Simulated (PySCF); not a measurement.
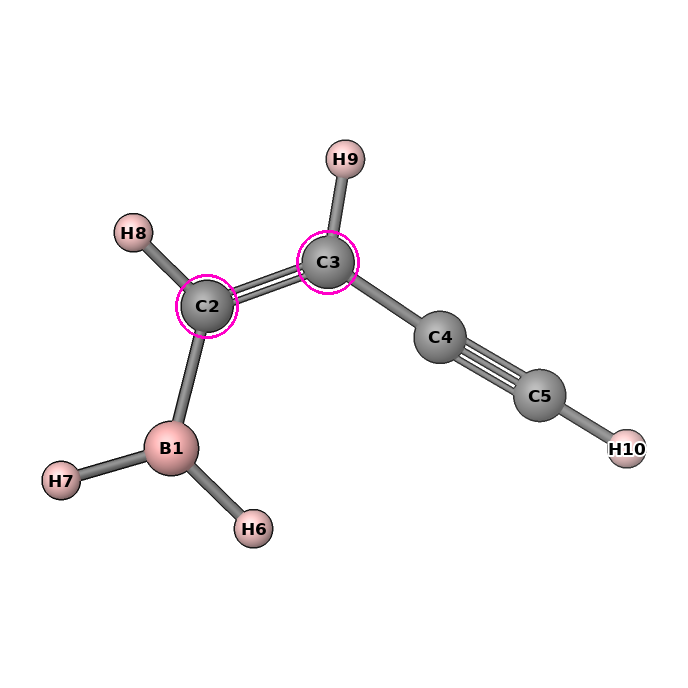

Atoms fade into the background with distance from the viewer. Circles mark the stereogenic atoms. Computed geometry: PBE0-D3(BJ)/def2-SVP optimisation. No frequency run is at hand to confirm it as a minimum.

Give the R/S and E/Z labels.

C2=C3: Z.

Cost: the PBE0-D3(BJ)/def2-SVP geometry optimisation behind this (10 atoms in its input) needed 22 s (wall time) on one thread of Arm Neoverse V1, with a peak memory of 0.37 GiB. The host was shared, so the time is rough.
